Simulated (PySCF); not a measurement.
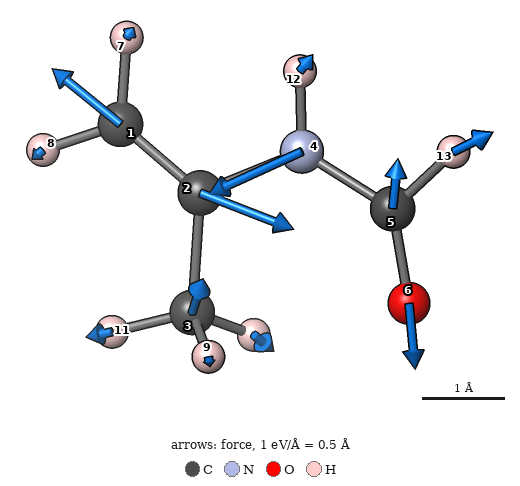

Starting geometry of C$_{4}$H$_{7}$NO with the computed forces as blue arrows. A ball-and-stick model, seen at a tilt.

The start comes from GFN2-xTB. Its atoms were then displaced at random by about 0.01 Å.

Level of theory: PySCF, PBE0-D3(BJ)/def2-SVP geometry optimisation, gas phase. 

> What follows when this structure is relaxed?

It isn't relaxed: the largest force vector, on the N atom, is 2.70 eV/Å. The final displacements follow the starting forces only in part (cosine between the two patterns 0.54). The energy falls by 4.05 kcal/mol in 7 geometry steps. The largest move after the best rigid fit is that of an H atom, 0.058 Å. By element the largest moves are H 0.058 Å, C 0.038 Å, N 0.027 Å, O 0.027 Å. Among the contacts that change: C–N 1.442 → 1.403 Å, C–C 1.305 → 1.343 Å, C–H 1.088 → 1.118 Å, C–H 1.075 → 1.099 Å. Bond angles that change, for instance: C–N–H 120.1° → 115.2°, H–C–H 114.5° → 117.7°, C–C–H 108.2° → 111.3°.

The PBE0-D3(BJ)/def2-SVP geometry optimisation behind this (13 atoms in its input) took 41 s of wall time on one thread of Intel Xeon Platinum 8488C, with a peak memory of 0.5 GiB. The host was shared with other jobs.
